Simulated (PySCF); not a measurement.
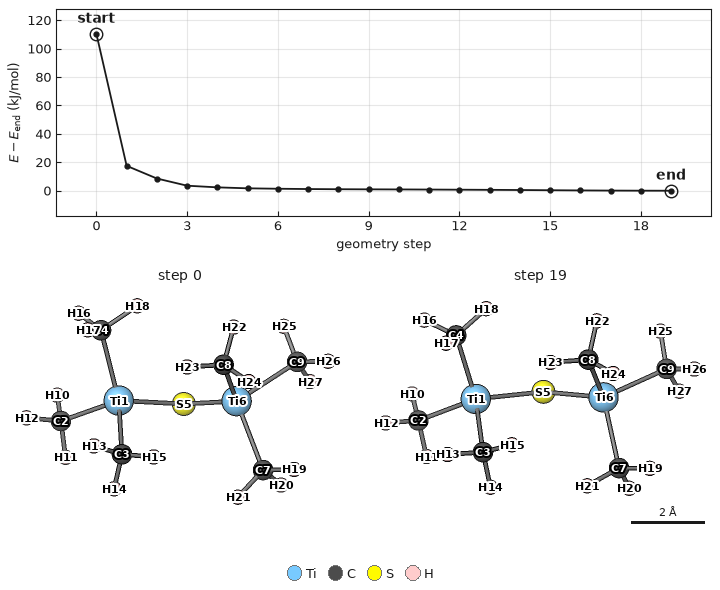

First and last geometry of a relaxation of C$_{6}$H$_{18}$STi$_{2}$, with the history of the run. The picture is a ball-and-stick view, seen face on.

The start comes from GFN2-xTB. Its atoms were then displaced at random by about 0.03 Å.

All numbers below come from PBE0-D3(BJ)/def2-SVP geometry optimisation, gas phase (PySCF 2.14.0, density-fitted response routines). 

Q: Read the history and describe the run.

A: It converged. The atom that moves furthest after the best rigid fit is H16 (0.60 Å). Largest moves by element: H 0.60 Å, S 0.45 Å, C 0.33 Å, Ti 0.22 Å. Among the contacts that change: Ti1–S5 2.407 → 2.278 Å, S5–Ti6 2.401 → 2.277 Å, C4–H18 1.201 → 1.102 Å, Ti6–C8 2.137 → 2.051 Å. Bond angles that change, for instance: Ti1–S5–Ti6 85.0° → 101.0°, S5–Ti6–C8 127.3° → 113.3°, S5–Ti6–C9 102.3° → 109.5°. After 19 geometry steps the energy has fallen by 110.4 kJ/mol. Cost: 9.5 min on 2 threads of Intel(R) Xeon(R) Platinum 8559C (shared host).

```csv
step,"E − E(0), kJ/mol"
0,0.00
1,-92.90
2,-101.83
3,-106.89
4,-108.05
5,-108.73
6,-109.03
7,-109.24
8,-109.37
9,-109.44
10,-109.51
11,-109.60
12,-109.70
13,-109.80
14,-109.92
15,-110.07
16,-110.21
17,-110.32
18,-110.39
19,-110.43
```
